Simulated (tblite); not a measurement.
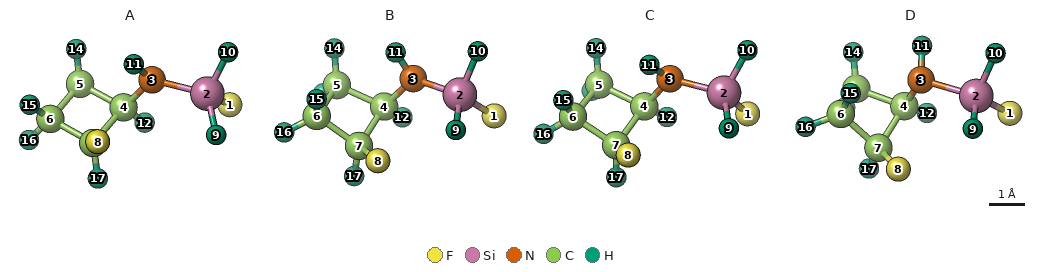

4 geometries from one relaxation of C4H9F2NSi, in shuffled order. Style: ball-and-stick. Shown at a tilt.

These are results of tblite, GFN2-xTB geometry optimisation, gas phase, not measurements. 

**Order the frames from highest to lowest energy.**

D, B, C, A. They are steps 0, 32, 58, 120, at +100.0 kJ/mol, +14.0 kJ/mol, +2.52 kJ/mol relative to the last. Over 120 geometry steps the energy falls by 100.0 kJ/mol. The largest move after the best rigid fit is that of an H atom, 1.36 Å. By element the largest moves are H 1.36 Å, F 1.23 Å, C 0.58 Å, Si 0.42 Å, N 0.33 Å. Among the contacts that change: F–Si 1.677 → 1.610 Å, N–Si 1.779 → 1.717 Å, H–Si 1.501 → 1.451 Å, H–N 1.037 → 1.010 Å. Among the angles between lasting bonds that change: F–C–H 118.1° → 106.4°, F–Si–H 113.9° → 102.8°, N–C–H 119.0° → 108.3°. Among other motions, torsion angles change about C–C by about 40°, C–C by about 40°, C–C by about 40°. The run took 1.4 s on 1 thread of Arm Neoverse N1, with other jobs on the host.
